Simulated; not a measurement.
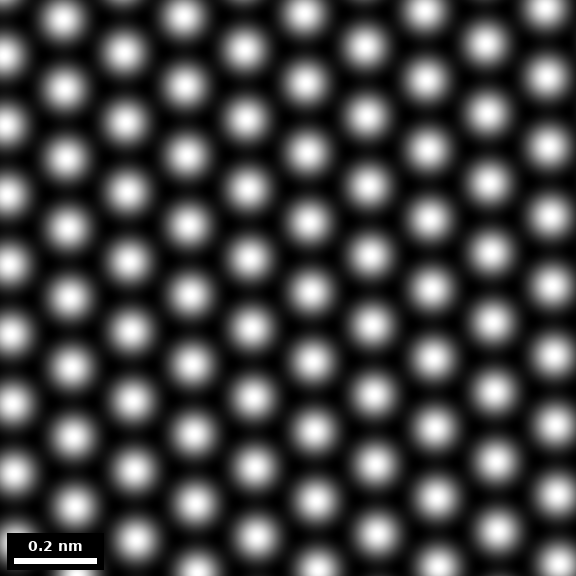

Z-contrast image of Au (Fm-3m, No. 225) along [111]. The image is simulated as a sum over atoms of Z^1.7, blurred by a 0.89 Å probe (no channelling). Atomic positions: a calculation's starting geometry.

**Describe what the image shows.**

The columns repeat on a hexagonal net with a repeat of 1.69 Å (plane group p6mm). All columns are alike (Au). The shortest distance between visible columns is 1.69 Å in projection. Along the beam the structure repeats every 7.18 Å (by the cell; the image doesn't show it).

Run time: a run of the PBE single point with spin-orbit coupling behind this took 38 s (wall time) on 4 threads (processor not recorded). The program was a development build.
